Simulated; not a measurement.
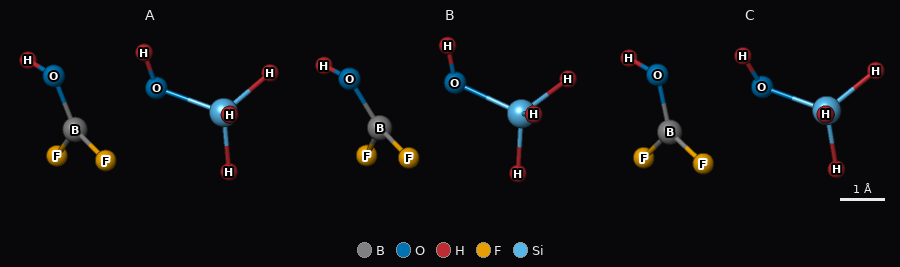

3 geometries from one relaxation of BSiH$_{5}$O$_{2}$F$_{2}$, in shuffled order. The picture is a ball-and-stick view, seen at a tilt.

The run was meant to prepare an end point of a later path (reaction) calculation, from a guessed geometry; whether the relaxed structure still is that end point isn't judged here.

The calculation used an electronic-structure code, RKS PBE-D4/def2-SVP. (no spin polarisation; force threshold 0.03 eV/Å; at most 50 steps)

### Put them in the order of the run, from the start to the converged end.

C, A, B. They are steps 0, 4, 11, at +1.25 kcal/mol, +0.47 kcal/mol relative to the last. The atom that moves furthest after the best rigid fit is an F atom (0.56 Å). Largest moves by element: F 0.56 Å, H 0.44 Å, O 0.37 Å, B 0.26 Å, Si 0.14 Å. Near-neighbour distances that change, for instance: B–O 2.606 → 2.138 Å, O–Si 1.693 → 1.712 Å, B–F 1.331 → 1.349 Å, H–O 0.989 → 0.976 Å. Bond angles that change, for instance: O–Si–H 111.1° → 108.9°. After 11 geometry steps the energy has fallen by 1.25 kcal/mol. The largest force component goes from 0.56 to 0.025 eV/Å. Cost: 20 s on 4 threads of Intel(R) Xeon(R) Platinum 8259CL CPU @ 2.50GHz (Skylake/Cascade Lake), with other jobs on the host, peak memory 0.17 GiB.

Limits of the set-up: the start holds two separate molecules, 2.2 Å apart at their closest, whose relative position is a soft coordinate.
